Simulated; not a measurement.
**Ti2Si3: a trial structure relaxed**

Aim: relax Ti2Si3 from this start, corundum type (R-3c, No. 167), and see where it ends.

Method: DFT PBE, scalar-relativistic, plane waves, PAW.

## Step 1: The starting structure

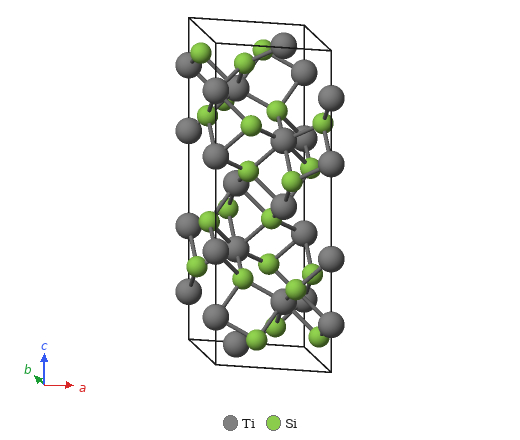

Start, viewed slightly off an axis; titanium grey, silicon green. The cell drawn here is the conventional one.

Coordinates:

```cif
data_structure
_symmetry_space_group_name_H-M 'P 1'
_symmetry_Int_Tables_number 1
_cell_length_a 6.2012
_cell_length_b 6.2012
_cell_length_c 6.2012
_cell_angle_alpha 55.281
_cell_angle_beta 55.281
_cell_angle_gamma 55.281
_cell_volume 150.13
loop_
_atom_site_label
_atom_site_type_symbol
_atom_site_fract_x
_atom_site_fract_y
_atom_site_fract_z
_atom_site_occupancy
Ti1 Ti 0.85218 0.85218 0.85218 1
Ti2 Ti 0.64782 0.64782 0.64782 1
Ti3 Ti 0.14782 0.14782 0.14782 1
Ti4 Ti 0.35218 0.35218 0.35218 1
Si1 Si 0.05625 0.44375 0.75000 1
Si2 Si 0.75000 0.05625 0.44375 1
Si3 Si 0.44375 0.75000 0.05625 1
Si4 Si 0.94375 0.55625 0.25000 1
Si5 Si 0.25000 0.94375 0.55625 1
Si6 Si 0.55625 0.25000 0.94375 1
```

## Step 2: Probe: one point at the start

The input, input.yaml:

```yaml
crystal:
  lattice:
    - [2.8768712044, 1.6609623642, 5.2363376134]
    - [-2.8768712044, 1.6609623642, 5.2363376134]
    - [0.0, -3.3219247286, 5.2363376134]
  atoms:
    - { symbol: Ti, position: [0.85218, 0.85218, 0.85218] }
    - { symbol: Ti, position: [0.64782, 0.64782, 0.64782] }
    - { symbol: Ti, position: [0.14782, 0.14782, 0.14782] }
    - { symbol: Ti, position: [0.35218, 0.35218, 0.35218] }
    - { symbol: Si, position: [0.05625, 0.44375, 0.75] }
    - { symbol: Si, position: [0.75, 0.05625, 0.44375] }
    - { symbol: Si, position: [0.44375, 0.75, 0.05625] }
    - { symbol: Si, position: [0.94375, 0.55625, 0.25] }
    - { symbol: Si, position: [0.25, 0.94375, 0.55625] }
    - { symbol: Si, position: [0.55625, 0.25, 0.94375] }
basis:
  ecutwfc: 420
kpoints:
  mp_grid: { grid: [6, 6, 6] }
hamiltonian:
  xc: pbe
scf:
  occupations: { method: gaussian, width: 0.1 }
  lower_state_search: "off"
output:
  forces: true
  stress: true
  eigenvalues: true
```

The run is started by

```console
> dft run input.yaml --threads 1 --pin off --max-ram 2560MiB --backend cpu --events-out ev --progress --plain --runs-dir out
```

The program printed, cut to the lines that bear on the results:

```text
[...]
SCF converged after 7 iterations
Free energy (F): -13803.740344 eV
[...]
E sigma→0 (E₀):  -13803.715815 eV
Entropy (-TS):   -0.049057 eV (-4.906 meV/atom)
Fermi energy:    11.687482 eV
[...]
--- Forces (eV/Å), atoms counted from 1 ---
  atom   1  Ti    -0.00000000     0.00000000    -1.53680469
  atom   2  Ti    -0.00000000    -0.00000000     1.53680469
  atom   3  Ti     0.00000000    -0.00000000     1.53680469
  atom   4  Ti     0.00000000     0.00000000    -1.53680469
  atom   5  Si    -1.54383587    -0.00000000     0.00000000
  atom   6  Si     0.77191794    -1.33700108    -0.00000000
  atom   7  Si     0.77191794     1.33700108     0.00000000
  atom   8  Si     1.54383587     0.00000000     0.00000000
[...]
--- Stress (GPa, compression-positive) ---
       40.987783       0.000000       0.000000
        0.000000      40.987783       0.000000
        0.000000       0.000000      38.887856
  P = ⅓ Tr σ = 40.2878 GPa (402.878 kbar)
--- Band table (eV; the first three rows and the last of 32) ---
[...]
```

Wall time 18 s (1 thread of Intel Xeon Platinum 8259CL at 2.50GHz (Skylake/Cascade Lake), shared host); peak memory 0.57 GiB.

From the probe: pressure 40.3 GPa, largest force 1.54 eV/Å, gap on this mesh none (metal). Stress or forces are large, so a loose relaxation on a coarse mesh comes first.

## Step 3: Coarse relaxation

input.yaml, as its differences from that of step 2:

```diff
@@ -29 +29,6 @@
   eigenvalues: true
+relax:
+  adjacent_minimum: "off"
+  f_tol: 0.04
+  max_steps: 70
+  cell: { stress_tol: 0.4 }
```

The run is started by

```console
> dft run input.yaml --threads 1 --pin off --max-ram 2560MiB --backend cpu --events-out ev --progress --plain --runs-dir out
```

The program printed:

```text
Warning: RAYON_NUM_THREADS=1 ignored (pool sized by the plan → 1); use --threads N
Engine: dft, x86_64-unknown-linux-gnu
Pseudopotentials: kind: paw
Pseudopotential: Ti, paw, valence charge 12, recommended cutoff 420 eV (normal), Ti.paw
Pseudopotential: Si, paw, valence charge 4, recommended cutoff 420 eV (normal), Si.paw
Functional definition: PBE
  parameter kappa = 0.804
  parameter beta = 0.06672455060314922
  exchange = pbe_x(kappa = kappa, mu = beta*pi^2/3)
  correlation = pbe_c(beta = beta)
Crystal: 10 atoms, lattice volume = 150.127 Å³
Basis set: ecut = 420 eV, 2957 PW (Γ), exchange–correlation on 90×90×90 points (8 copies of the dense FFT grid, shifted against one another)
Bands: 46, of which v1, the nominal top of the filled ones, is band 36 counted from 1 (35 counted from 0)
Symmetry: 12 space group operations
Space group: R-3c (ITA 167), of the structure as read, at distance tolerance 5.3e-5 Å
k-points: 32 of 216
Non-local potential: Ti, projectors of the file, l = 0: 3, l = 1: 2, l = 2: 3, l = 3: 1
Non-local potential: Si, projectors of the file, l = 0: 2, l = 1: 2, l = 2: 2
PAW form: soft (Blöchl's): semilocal exchange-correlation on the pseudo side does not see the compensation charge
PAW one-centre angular grid: Ti, 590 points (default); XC on 64 Gauss nodes
PAW one-centre angular grid: Si, 110 points (default); XC on 64 Gauss nodes
Initial density: superposition of atomic densities (neutral atoms: chi_scale 0, normalization atom), corrected by the library's trained network
Initial wavefunctions: pseudopotential atomic-orbital guess
Functional: x = pbe(κ = 0.804, μ = 0.2195149727645171), c = pbe(β = 0.06672455060314922)
SCF iter   1: F=—  HF=-13803.744135 eV  |F-HF|=—  |Δ(HF+E_count)|=         —  Δρ=5.12e-3  dr2=2.54e-2  ethr=1.77e-3  ⟨swp⟩=5.3  Hψ=6071  notcnv=0
preconditioner: auto → Kerker (q_TF=auto, 2.414 Å⁻¹)  [metal: Δε(μ)=0.007 eV  Ē_g=5.102 eV  σ=0.100 eV  W_gap=0.04  n_scr=34 (ndim 8)  ℏωp=19.2 eV  f_vac=0.000  D(μ)=9.87/eV (n_scr^D=118)]
SCF iter   2: F=—  HF=-13803.741357 eV  |F-HF|=—  |Δ(HF+E_count)|=   2.78e-3  Δρ=2.81e-3  dr2=1.02e-2  ethr=3.53e-5  ⟨swp⟩=1.8  Hψ=1919  notcnv=0
SCF iter   3: F=—  HF=-13803.740313 eV  |F-HF|=—  |Δ(HF+E_count)|=   1.04e-3  Δρ=5.23e-4  dr2=5.69e-4  ethr=1.42e-5  ⟨swp⟩=2.4  Hψ=1958  notcnv=0
SCF iter   4: F=—  HF=-13803.740237 eV  |F-HF|=—  |Δ(HF+E_count)|=   7.64e-5  Δρ=1.74e-4  dr2=5.42e-5  ethr=7.90e-7  ⟨swp⟩=2.3  Hψ=1998  notcnv=0
SCF iter   5: F=—  HF=-13803.740343 eV  |F-HF|=—  |Δ(HF+E_count)|=   1.06e-4  Δρ=3.91e-5  dr2=2.92e-6  ethr=7.53e-8  ⟨swp⟩=2.0  Hψ=2019  notcnv=0
SCF iter   6: F=—  HF=-13803.740344 eV  |F-HF|=—  |Δ(HF+E_count)|=   7.39e-7  Δρ=1.56e-5  dr2=5.18e-7  ethr=4.05e-9  ⟨swp⟩=2.2  Hψ=2097  notcnv=0
SCF iter   7: F=-13803.740344 eV  HF=-13803.740344 eV  |F-HF|=1.18e-8  |Δ(HF+E_count)|=   1.93e-8  Δρ=4.76e-6  dr2=3.82e-8  ethr=1.39e-10  ⟨swp⟩=9.5  Hψ=5765  notcnv=0
SCF 1 converged in 7 iterations: F = -13803.740344 eV  dr2 = 3.82e-8
relax step   1: F+E_penalty+E_count = -13803.74034357 eV  Δ(F+E_penalty+E_count) = +0.000e0 eV  max|allowed force component| = 1.544e0 eV/Å  Δτ_max = 0.0000 Å  P = +40.288 GPa  Ω = 150.127 Å³  (7 SCF iters, dr2 threshold 1.00e-7 eV, accepted)
[... from here on, the SCF cycles and remarks between the steps are left out ...]
relax step   2: F+E_penalty+E_count = -13807.61241933 eV  Δ(F+E_penalty+E_count) = -3.872e0 eV  max|allowed force component| = 7.218e-1 eV/Å  Δτ_max = 0.0405 Å  P = +19.100 GPa  Ω = 169.750 Å³  energy of the carried Pulay correction = -3.549e-3 eV  (7 SCF iters, dr2 threshold 1.00e-6 eV, accepted)
relax step   3: F+E_penalty+E_count = -13809.11577567 eV  Δ(F+E_penalty+E_count) = -1.503e0 eV  max|allowed force component| = 4.671e-1 eV/Å  Δτ_max = 0.0300 Å  P = +8.066 GPa  Ω = 185.507 Å³  energy of the carried Pulay correction = -6.101e-3 eV  (7 SCF iters, dr2 threshold 1.00e-6 eV, accepted)
relax step   4: F+E_penalty+E_count = -13809.75201986 eV  Δ(F+E_penalty+E_count) = -6.362e-1 eV  max|allowed force component| = 3.144e-1 eV/Å  Δτ_max = 0.0515 Å  P = +2.632 GPa  Ω = 195.511 Å³  energy of the carried Pulay correction = -7.603e-3 eV  (7 SCF iters, dr2 threshold 1.00e-6 eV, accepted)
relax step   5: F+E_penalty+E_count = -13810.28318587 eV  Δ(F+E_penalty+E_count) = -5.312e-1 eV  max|allowed force component| = 3.377e-1 eV/Å  Δτ_max = 0.0744 Å  P = -0.246 GPa  Ω = 199.843 Å³  energy of the carried Pulay correction = -8.227e-3 eV  (7 SCF iters, dr2 threshold 1.00e-6 eV, accepted)
relax step   6: F+E_penalty+E_count = -13810.95752360 eV  Δ(F+E_penalty+E_count) = -6.743e-1 eV  max|allowed force component| = 6.771e-1 eV/Å  Δτ_max = 0.1212 Å  P = -3.577 GPa  Ω = 201.645 Å³  energy of the carried Pulay correction = -8.482e-3 eV  (8 SCF iters, dr2 threshold 1.00e-6 eV, accepted)
relax step   7: F+E_penalty+E_count = -13811.84237326 eV  Δ(F+E_penalty+E_count) = -8.848e-1 eV  max|allowed force component| = 9.359e-1 eV/Å  Δτ_max = 0.1777 Å  P = -7.378 GPa  Ω = 197.149 Å³  energy of the carried Pulay correction = -7.840e-3 eV  (8 SCF iters, dr2 threshold 1.00e-6 eV, accepted)
relax step   8: F+E_penalty+E_count = -13812.57095864 eV  Δ(F+E_penalty+E_count) = -7.286e-1 eV  max|allowed force component| = 2.464e0 eV/Å  Δτ_max = 0.1928 Å  P = -7.607 GPa  Ω = 183.081 Å³  energy of the carried Pulay correction = -5.724e-3 eV  (7 SCF iters, dr2 threshold 1.00e-6 eV, accepted)
relax step   9: F+E_penalty+E_count = -13813.94682952 eV  Δ(F+E_penalty+E_count) = -1.376e0 eV  max|allowed force component| = 1.405e0 eV/Å  Δτ_max = 0.0839 Å  P = -3.638 GPa  Ω = 166.603 Å³  energy of the carried Pulay correction = -3.010e-3 eV  (7 SCF iters, dr2 threshold 1.00e-6 eV, accepted)
relax step  10: F+E_penalty+E_count = -13814.84963623 eV  Δ(F+E_penalty+E_count) = -9.028e-1 eV  max|allowed force component| = 1.124e0 eV/Å  Δτ_max = 0.1484 Å  P = +4.193 GPa  Ω = 149.665 Å³  energy of the carried Pulay correction = +8.912e-5 eV  (7 SCF iters, dr2 threshold 1.00e-6 eV, accepted)
relax step  11: F+E_penalty+E_count = -13815.59714573 eV  Δ(F+E_penalty+E_count) = -7.475e-1 eV  max|allowed force component| = 6.938e-1 eV/Å  Δτ_max = 0.1981 Å  P = +3.658 GPa  Ω = 145.375 Å³  energy of the carried Pulay correction = +9.303e-4 eV  (6 SCF iters, dr2 threshold 1.00e-6 eV, accepted)
relax step  12: F+E_penalty+E_count = -13815.97188571 eV  Δ(F+E_penalty+E_count) = -3.747e-1 eV  max|allowed force component| = 4.089e-2 eV/Å  Δτ_max = 0.2000 Å  P = -0.357 GPa  Ω = 149.597 Å³  energy of the carried Pulay correction = +1.023e-4 eV  (6 SCF iters, dr2 threshold 1.00e-6 eV, accepted)
relax step  13: F+E_penalty+E_count = -13816.04474573 eV  Δ(F+E_penalty+E_count) = -7.286e-2 eV  max|allowed force component| = 4.892e-2 eV/Å  Δτ_max = 0.0150 Å  P = -0.334 GPa  Ω = 148.210 Å³  energy of the carried Pulay correction = +3.718e-4 eV  (6 SCF iters, dr2 threshold 1.00e-6 eV, accepted)
relax step  14: F+E_penalty+E_count = -13816.04579323 eV  Δ(F+E_penalty+E_count) = -1.048e-3 eV  max|allowed force component| = 8.625e-3 eV/Å  Δτ_max = 0.0016 Å  P = +0.045 GPa  Ω = 147.993 Å³  energy of the carried Pulay correction = +4.141e-4 eV  (6 SCF iters, dr2 threshold 1.00e-6 eV, accepted)
relax step  15: F+E_penalty+E_count = -13816.63553612 eV  Δ(F+E_penalty+E_count) = -5.897e-1 eV  max|allowed force component| = 2.024e-1 eV/Å  Δτ_max = 0.0000 Å  P = +3.922 GPa  Ω = 147.993 Å³  stress off target by 1.07e1 GPa  SCF on the basis re-selected at this cell (its energy is not comparable with the rows above)  (6 SCF iters)
relax step  16: F+E_penalty+E_count = -13816.84475080 eV  Δ(F+E_penalty+E_count) = -2.092e-1 eV  max|allowed force component| = 1.222e-1 eV/Å  Δτ_max = 0.0087 Å  P = +1.123 GPa  Ω = 150.563 Å³  energy of the carried Pulay correction = -4.519e-4 eV  (6 SCF iters, dr2 threshold 1.00e-6 eV, accepted)
relax step  17: F+E_penalty+E_count = -13816.87257232 eV  Δ(F+E_penalty+E_count) = -2.782e-2 eV  max|allowed force component| = 6.324e-2 eV/Å  Δτ_max = 0.0123 Å  P = -0.216 GPa  Ω = 151.976 Å³  energy of the carried Pulay correction = -6.990e-4 eV  (6 SCF iters, dr2 threshold 1.00e-6 eV, accepted)
relax step  18: F+E_penalty+E_count = -13816.87371968 eV  Δ(F+E_penalty+E_count) = -1.147e-3 eV  max|allowed force component| = 6.877e-3 eV/Å  Δτ_max = 0.0032 Å  P = +0.017 GPa  Ω = 151.719 Å³  energy of the carried Pulay correction = -6.554e-4 eV  (6 SCF iters, dr2 threshold 6.04e-7 eV, accepted)
relax step  19: F+E_penalty+E_count = -13816.87511349 eV  Δ(F+E_penalty+E_count) = -1.394e-3 eV  max|allowed force component| = 6.572e-3 eV/Å  Δτ_max = 0.0000 Å  P = +0.036 GPa  Ω = 151.719 Å³  stress off target by 9.24e-2 GPa  SCF on the basis re-selected at this cell (its energy is not comparable with the rows above)  (6 SCF iters)
basis re-selected at this cell: Δ(F+E_penalty+E_count) = -1.394e-3 eV, ΔP = +0.020 GPa vs the last step (what re-selecting the basis moved, of the pressure what is left beyond the Pulay correction that the steps carried, after the strain that the cell walked since its last selection, with what the two solves' SCF thresholds leave and, on support functions, any second-order correction that the steps lacked; it is no measure of the basis error at this ecutwfc). This SCF's stress stands 9.24e-2 GPa from its target on what of the cell is left free (relax.cell.stress_tol is 4.00e-1 GPa) and its largest allowed force component is 6.57e-3 eV/Å (relax.f_tol is 4.00e-2 eV/Å): within both
SCF converged after 6 iterations
Free energy (F): -13816.875113 eV
Harris-Foulkes:  -13816.875113 eV  (|F-HF|=7.28e-12)
Internal energy: -13816.856307 eV  (E = F + TS)
E sigma→0 (E₀):  -13816.865710 eV
Entropy (-TS):   -0.018807 eV (-1.881 meV/atom)
Fermi energy:    12.019422 eV
--- Per-component energies (eV) ---
  E_band       = -547.678835
  E_kinetic    = 1349.972497
  E_local      = -4250.188703  (includes V_loc(G=0)·N_el)
  E_nonlocal   = 185.540871
  E_hartree    = 1824.011305
  E_xc         = -730.173357
  E_vxc        = -780.934965  (∫ρ·V_xc dr)
  E_paw        = -7268.067168  (= ΣΔE_a)
  E_vpaw       = -700.091695  (= ΣTr[D̂ρ^β])
  E_aug_tail   = 0.000533  (compensation charges beyond the density's cutoff)
  E_ewald      = -4927.952285
  E_smearing   = -0.018807  (= −TS)
  E_closure    = 0.000000  (closes the sum)
  Σ components = -13816.875113   (vs F -13816.875113, Δ=0.00e0)
--- Forces (eV/Å), atoms counted from 1 ---
  atom   1  Ti    -0.00000000    -0.00000000     0.00657235
  atom   2  Ti    -0.00000000     0.00000000    -0.00657235
  atom   3  Ti    -0.00000000     0.00000000    -0.00657235
  atom   4  Ti    -0.00000000    -0.00000000     0.00657235
  atom   5  Si     0.00050234     0.00000000     0.00000000
  atom   6  Si    -0.00025117     0.00043504     0.00000000
  atom   7  Si    -0.00025117    -0.00043504    -0.00000000
  atom   8  Si    -0.00050234     0.00000000     0.00000000
  atom   9  Si     0.00025117    -0.00043504    -0.00000000
  atom  10  Si     0.00025117     0.00043504     0.00000000
  max |Σ_I F_I| component: 9.27e-18 eV/Å
--- Stress (GPa, compression-positive) ---
        0.008421       0.000000       0.000000
       -0.000000       0.008421      -0.000000
       -0.000000      -0.000000       0.092445
  P = ⅓ Tr σ = 0.0364 GPa (0.364 kbar)
--- Band table (eV; the first three rows and the last of 32) ---
  k-point 0: bands = ["-44.5867", "-44.5470", "-44.5370", "-44.4974", "-20.9914", "-20.9914", "-20.9516", "-20.9516", "-20.9388", "-20.9200", "-20.8125", "-20.8125", "-20.7743", "-20.7743", "-20.6290", "-20.6229", "-0.5720", "0.4085", "5.6812", "5.9303", "5.9587", "6.5235", "6.5235", "7.1397", "7.1397", "7.5008", "7.5008", "7.9980", "7.9980", "9.4448", "10.2614", "10.2614", "10.5988", "11.0402", "11.0402", "11.1400", "12.7275", "13.3893", "13.3893", "13.6612", "13.6612", "14.3159", "14.3159", "14.3638", "14.3638", "14.4239"]
[... 3 lines left out ...]
--- Relaxed structure (17 steps of the walk, 17 accepted, 2 SCFs on fresh bases) ---
  F+E_penalty+E_count = -13816.87511349 eV   max|allowed force component| = 6.572e-3 eV/Å   (the final SCF, on the basis selected at the relaxed cell)
  cell:  # Å, volume = 151.7191 Å³
    - [2.4450491769317786, 1.4116498004367992, 7.3261251460330055]
    - [-2.4450491769317786, 1.4116498004367992, 7.3261251460330055]
    - [-1.6509638334498145e-33, -2.823299601013507, 7.3261251460060475]
  atoms:
    - { symbol: Ti, position: [0.8125418725470682, 0.8125418725470682, 0.8125418725470683] }
    - { symbol: Ti, position: [0.6874581274529317, 0.6874581274529317, 0.6874581274529317] }
    - { symbol: Ti, position: [0.18745812745293167, 0.18745812745293167, 0.1874581274529317] }
    - { symbol: Ti, position: [0.3125418725470681, 0.3125418725470681, 0.3125418725470682] }
    - { symbol: Si, position: [0.24997088836052675, 0.25002911163947317, 0.75] }
    - { symbol: Si, position: [0.75, 0.2499708883605264, 0.2500291116394733] }
    - { symbol: Si, position: [0.2500291116394734, 0.7500000000000001, 0.24997088836052683] }
    - { symbol: Si, position: [0.7500291116394732, 0.7499708883605266, 0.25] }
    - { symbol: Si, position: [0.24999999999999972, 0.7500291116394731, 0.7499708883605265] }
    - { symbol: Si, position: [0.7499708883605266, 0.25000000000000006, 0.7500291116394735] }
```

It took 7.6 min on 1 thread of Intel Xeon Platinum 8259CL at 2.50GHz (Skylake/Cascade Lake), shared host; peak memory 0.63 GiB.

Relaxation path:

```
step  energy from step 1 (eV/cell)  largest force component (eV/Å)  pressure (GPa)  volume (Å³)
   1                        0.0000                          1.5438           40.29       150.13
   2                       -3.8721                          0.7218           19.10       169.75
   3                       -5.3754                          0.4671            8.07       185.51
   4                       -6.0117                          0.3144            2.63       195.51
   5                       -6.5428                          0.3377           -0.25       199.84
   6                       -7.2172                          0.6771           -3.58       201.64
   7                       -8.1020                          0.9359           -7.38       197.15
   8                       -8.8306                          2.4643           -7.61       183.08
   9                      -10.2065                          1.4053           -3.64       166.60
  10                      -11.1093                          1.1239            4.19       149.67
  11                      -11.8568                          0.6938            3.66       145.38
  12                      -12.2315                          0.0409           -0.36       149.60
  13                      -12.3044                          0.0489           -0.33       148.21
  14                      -12.3054                          0.0086            0.04       147.99
  15                      -12.8952                          0.2024            3.92       147.99
  16                      -13.1044                          0.1222            1.12       150.56
  17                      -13.1322                          0.0632           -0.22       151.98
  18                      -13.1334                          0.0069            0.02       151.72
  19                      -13.1348                          0.0066            0.04       151.72
```

Step 1 is the start. Steps 15, 19 each repeat the geometry before them on a plane-wave basis chosen anew, so the energy can jump there without any move.

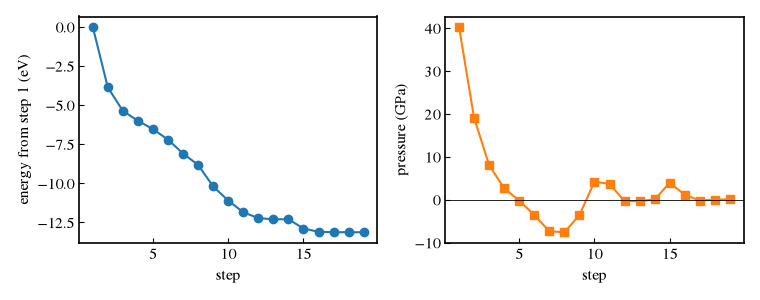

Energy and pressure along the relaxation.

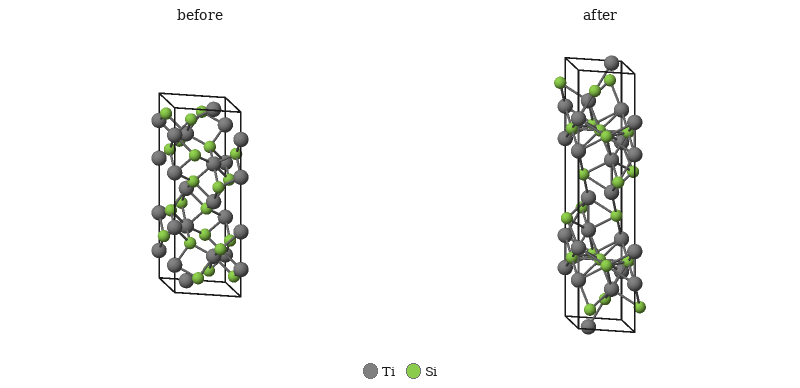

The structure before (left) and after (right) the relaxation, drawn at the same scale.

Lengths and angles in the start's conventional setting:

|  | before | after | change |
| --- | --- | --- | --- |
| a (Å) | 5.754 | 4.890 | -15.0 % |
| b (Å) | 5.754 | 4.890 | -15.0 % |
| c (Å) | 15.709 | 21.978 | +39.9 % |
| volume (Å³/atom) | 15.01 | 15.17 | +1.1 % |
| shortest distance (Å) | 2.242 | 2.445 | +9.0 % |
| space group (0.01 Å) | R-3c | R-3m | changed |

(Part 1 of 2 ends here.)
